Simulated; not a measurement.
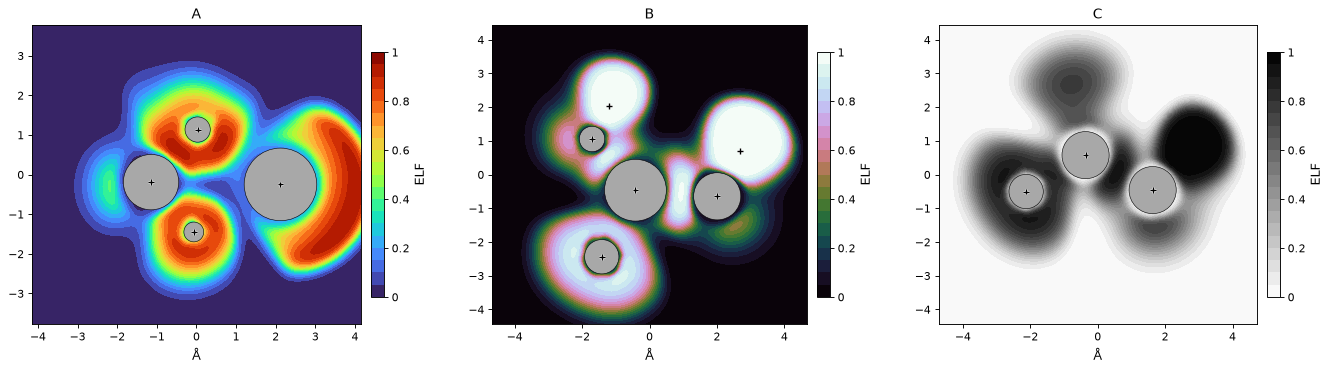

The ELF of 3 systems, each on a plane through atoms (crosses mark nuclei in the plane; grey discs cover the cores).

Level of theory: isolated molecule in a Gaussian basis; Kohn-Sham density functional theory, functional PBE0.

System 1: CH₆ClGaSi, the plane of atoms C1, Ga3 and Cl2. Geometry: BLYP-D3(BJ)/def2-SVP.

```yaml
atoms:
  - { symbol: C, position_ang: [2.0718, 0.9851, -2.0302] }
  - { symbol: Cl, position_ang: [-0.7327, 2.7310, -3.1968] }
  - { symbol: Ga, position_ang: [0.0996, 0.8971, -2.2813] }
  - { symbol: Si, position_ang: [-1.6097, -0.7677, -1.8071] }
  - { symbol: H, position_ang: [2.3085, 1.8330, -1.3558] }
  - { symbol: H, position_ang: [2.5514, 1.1861, -3.0093] }
  - { symbol: H, position_ang: [2.4816, 0.0502, -1.6026] }
  - { symbol: H, position_ang: [-1.0302, -2.0101, -1.1910] }
  - { symbol: H, position_ang: [-2.6236, -0.1922, -0.8595] }
  - { symbol: H, position_ang: [-2.3112, -1.1476, -3.0802] }
```

System 2: Cl₂H₂Si₂ (SMILES [SiH2]=[Si](Cl)Cl), the plane of atoms Cl2, Si4 and Si3. Geometry: B3LYP-D3(BJ)/def2-SVP.

| atom | x (Å) | y (Å) | z (Å) |
| --- | --- | --- | --- |
| Cl | 0.5385 | -1.1490 | -2.4769 |
| Cl | 0.8139 | -0.6632 | 0.8147 |
| Si | -1.7707 | 1.3966 | -0.9661 |
| Si | 0.1062 | 0.1664 | -0.9417 |
| H | -1.4936 | 2.4433 | 0.0771 |
| H | -1.6921 | 2.0936 | -2.2960 |

System 3: FGaH₄NSi (charge +1), the plane of atoms F1, Si4 and N3. Geometry: B3LYP-D3(BJ)/6-311G**.

```xyz
8

F     1.7669    0.9252   -0.1180
Ga    1.2599   -1.5019   -0.3953
N    -0.1008   -0.2089    1.2665
Si    0.6685    1.3727    1.0391
H     1.4102    1.7741    2.2384
H    -1.0862   -0.2675    1.0171
H     0.0020   -0.6283    2.1886
H    -0.2641    2.3289    0.4344
```

Match each panel to its system.

Panel A is system 3, FGaH₄NSi: the plane holds F, Ga, N and Si. Ga2···F1 (2.49 Å): the ELF dips to about 0.10 between them. Panel B is system 1, CH₆ClGaSi: the plane holds C, Cl, Ga, Si and H. C–Ga (1.99 Å): the ELF peaks at about 0.90 in the valence shell of C, 0.6 Å from its nucleus, and is about 0.55 at the midpoint. Panel C is system 2, Cl₂H₂Si₂: the plane holds Cl and Si. Si–Cl (2.07 Å): the ELF peaks at about 0.85 between the atoms: a shared but strongly polarised pair.

Timing: 3 timed runs behind this (inputs of 6 to 10 atoms) took 3.9 to 11 s of wall time each, on 2 threads of various AMD EPYC and Intel Xeon processors. Launch command: `dft run input.yaml --threads 2 --pin off --max-ram 4350MiB --events-out events.jsonl --progress --plain --runs-dir runs`. The hosts were shared, and the program was a development build.
